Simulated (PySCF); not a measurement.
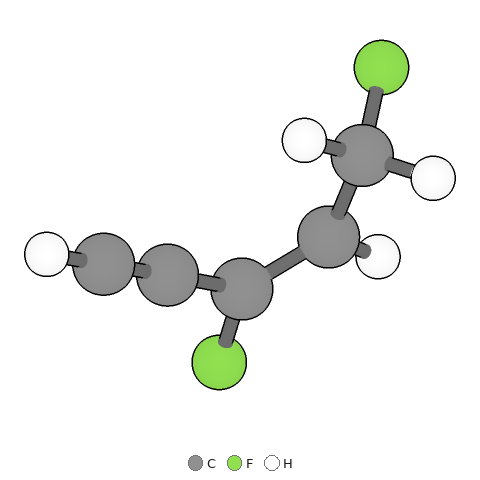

Geometry used (C₅H₄F₂, SMILES C#C/C(F)=C\CF).

Simulated rotational absorption lines between 18 and 26 GHz at 1.5 K: rigid rotor with the equilibrium constants and dipole of one optimised conformer (PBE0-D3(BJ)/def2-SVP, PySCF 2.14.0), commonest isotopes; no centrifugal distortion, hyperfine structure, internal rotation or nuclear-spin weights; lines within 1 MHz of each other are summed.

**What are the rotational constants, and what kind of rotor is it?**

Rotational constants A, B, C = 3.972, 1.658, 1.225 GHz; Ray's κ = −0.69, an asymmetric top on the prolate side.

**Which dipole components drive the lines?**

|μa|, |μb|, |μc| = 0.64, 1.40, 1.26 D; b-type lines carry 49 % of the intensity in this range.

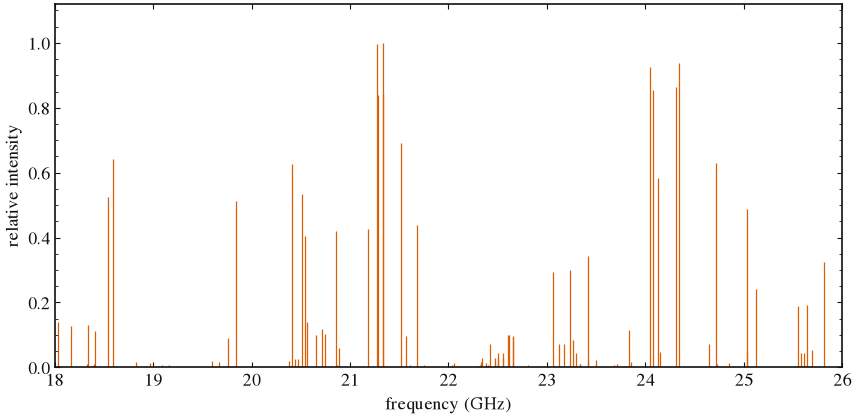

Caveats: coarse grid, loose stop and no frequency check, small forces are noise and the end may be a saddle.

Cost: the PBE0-D3(BJ)/def2-SVP geometry optimisation behind this (11 atoms in its input) needed 68 s on one thread of Arm Neoverse V2, with a peak memory of 0.51 GiB. The host was shared with other jobs, which can slow a run.
